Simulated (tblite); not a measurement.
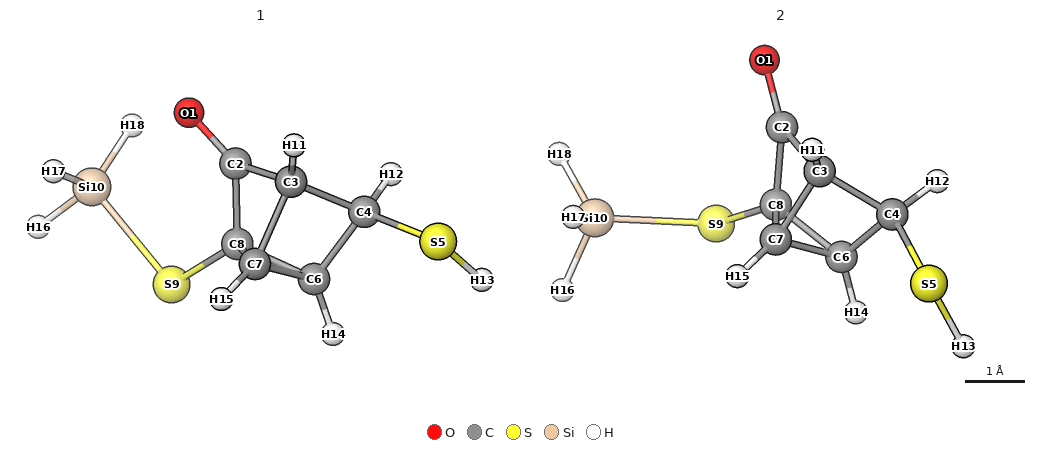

Two geometries of C$_{6}$H$_{8}$OS$_{2}$Si, drawn at one scale. One is the start of a relaxation, the other its converged end. The picture is a ball-and-stick view, seen at a tilt.

Computed with tblite, GFN2-xTB geometry optimisation, gas phase. 

Which one is relaxed?

Answer. Structure 1 is the relaxed one. The largest move after the best rigid fit is that of H18, 1.67 Å. Largest moves by element: H 1.67 Å, O 1.32 Å, S 1.23 Å, C 0.79 Å, Si 0.62 Å. Some distances before and after: O1–Si10 4.256 → 2.697 Å, C7–C8 1.456 → 1.563 Å, S5–H13 1.429 → 1.331 Å, C3–C7 1.475 → 1.551 Å. Bond angles that change, for instance: C8–S9–Si10 117.2° → 100.4°, C4–S5–H13 107.6° → 95.5°, C2–C3–C4 116.0° → 104.2°. Groups turn about C8–S9 by about 60°, S9–Si10 by about 45°. The energy falls by 144.1 kJ/mol in 124 geometry steps.

Run time: the GFN2-xTB geometry optimisation behind this (18 atoms in its input) took 1.2 s of wall time on one thread of Arm Neoverse V2, with a peak memory of 0.18 GiB. The host was shared, so the time is rough.
